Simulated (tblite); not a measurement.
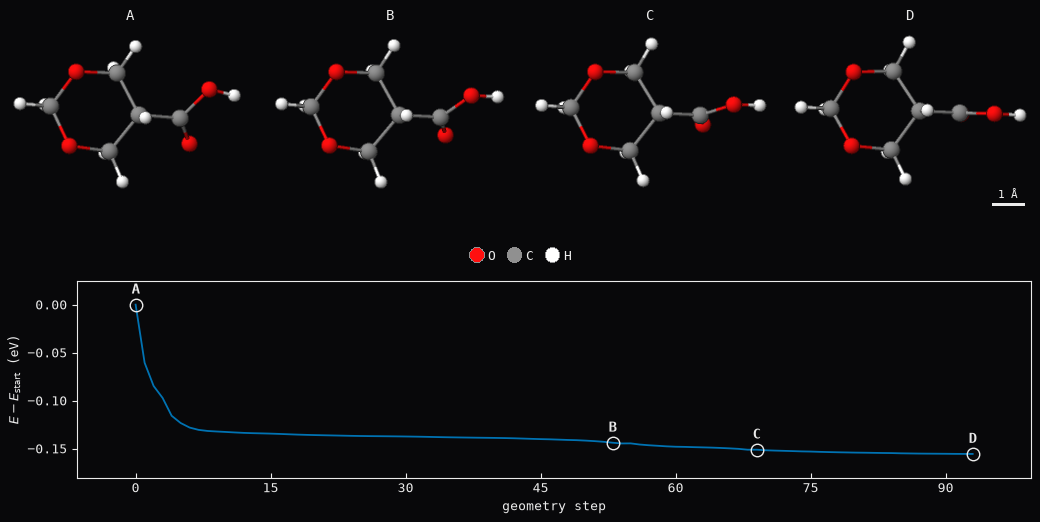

Frames of a relaxation of C₅H₈O₄, marked on the history of the run. A ball-and-stick model, seen face on.

Method: GFN2-xTB geometry optimisation, gas phase in tblite 0.8.0. 

> Describe the path.

The atom that moves furthest after the best rigid fit is an O atom (1.06 Å). By element the largest moves are O 1.06 Å, H 0.70 Å, C 0.18 Å. Among the contacts that change: C–C 1.508 → 1.541 Å, C–O 1.358 → 1.334 Å, C–O 1.416 → 1.395 Å, C–O 1.429 → 1.409 Å. Among the angles between lasting bonds that change: C–O–H 104.6° → 110.9°, O–C–O 119.5° → 123.0°, C–C–H 111.7° → 108.8°. Groups turn about C–C by about 55°. The energy falls by 0.156 eV in 93 geometry steps. From step 0 to 53: an O atom moves most (0.37 Å), energy −0.144 eV. From step 53 to 69: an O atom moves most (0.37 Å), energy −0.007 eV. From step 69 to 93: an O atom moves most (0.33 Å), energy −0.004 eV.

| step | E − E(0), eV |
| --- | --- |
| 0 | 0.0000 |
| 1 | -0.0606 |
| 2 | -0.0847 |
| 3 | -0.0972 |
| 4 | -0.1158 |
| 5 | -0.1233 |
| 6 | -0.1281 |
| 7 | -0.1305 |
| 8 | -0.1316 |
| 9 | -0.1322 |
| 10 | -0.1326 |
| 14 | -0.1341 |
| 19 | -0.1357 |
| 23 | -0.1365 |
| 27 | -0.1371 |
| 32 | -0.1377 |
| 36 | -0.1384 |
| 41 | -0.1390 |
| 45 | -0.1401 |
| 49 | -0.1412 |
| 54 | -0.1446 |
| 58 | -0.1470 |
| 62 | -0.1485 |
| 67 | -0.1502 |
| 71 | -0.1520 |
| 76 | -0.1534 |
| 80 | -0.1542 |
| 84 | -0.1546 |
| 89 | -0.1553 |
| 93 | -0.1555 |

Time and hardware: the GFN2-xTB geometry optimisation behind this (17 atoms in its input) took 3.5 s (wall time) on one thread of Intel Xeon at 2.5 GHz, with a peak memory of 0.18 GiB. The host was shared, so the time is rough.
